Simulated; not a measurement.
# GaH5O2: the cost of one run

Program: an electronic-structure code. Level of theory: RHF/def2-mTZVP. These are calculated values, not measurements.

### 1 The system as given

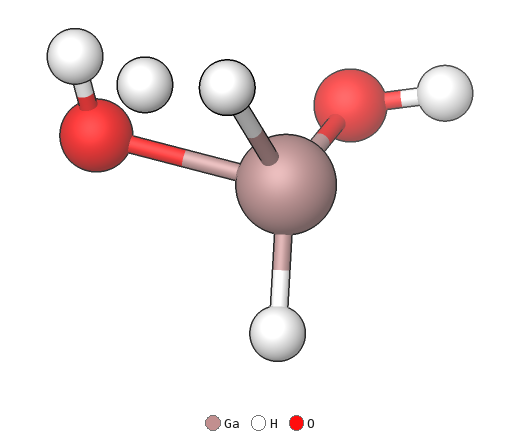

The starting structure, seen from a chosen angle (gallium pink, hydrogen white, oxygen red).

Coordinates:

```xyz
8

Ga    0.0000    0.0000    0.0000
H     0.0000    0.0000    1.9200
O     1.5501    0.0000   -0.8950
H     1.8500   -0.9519   -1.0499
H    -1.3596    0.0000   -0.7850
O     0.0937    1.9812    0.6590
H     0.4923    2.0094    1.5866
H     0.0473    1.0000    1.8157
```

### 2 Pulling towards end A

Springs on the bonds that form and break draw the guess towards this end; the thresholds are loose.

Contents of input.yaml:

```yaml
crystal:
  periodic: [false, false, false]
  atoms:
    - { symbol: Ga, position_ang: [0.0, 0.0, 0.0] }
    - { symbol: H, position_ang: [0.0, 0.0, 1.92] }
    - { symbol: O, position_ang: [1.5501, 0.0, -0.895] }
    - { symbol: H, position_ang: [1.85, -0.9519, -1.0499] }
    - { symbol: H, position_ang: [-1.3596, 0.0, -0.785] }
    - { symbol: O, position_ang: [0.0937, 1.9812, 0.659] }
    - { symbol: H, position_ang: [0.4923, 2.0094, 1.5866] }
    - { symbol: H, position_ang: [0.0473, 1.0, 1.8157] }
basis:
  gaussian: { orbitals: def2-mTZVP }
hamiltonian:
  xc: hf
relax:
  f_tol: 0.15
  max_steps: 25
  restrain:
    - { distance: [0, 5], at: 2.99, k: 30.0 }
    - { distance: [7, 1], at: 1.86, k: 30.0 }
    - { distance: [0, 1], at: 1.57, k: 30.0 }
    - { distance: [7, 5], at: 1.01, k: 30.0 }
output:
  orbitals: {}
```

The run is started by

```console
dft run input.yaml --threads 1 --pin off --max-ram 2048MiB --backend cpu --events-out ev --progress --plain --runs-dir out
```

**Question.** How long does this run take on 1 thread of Arm Neoverse N1, shared host, and how much memory does it need?

About 53 s, with a peak of 0.19 GiB.
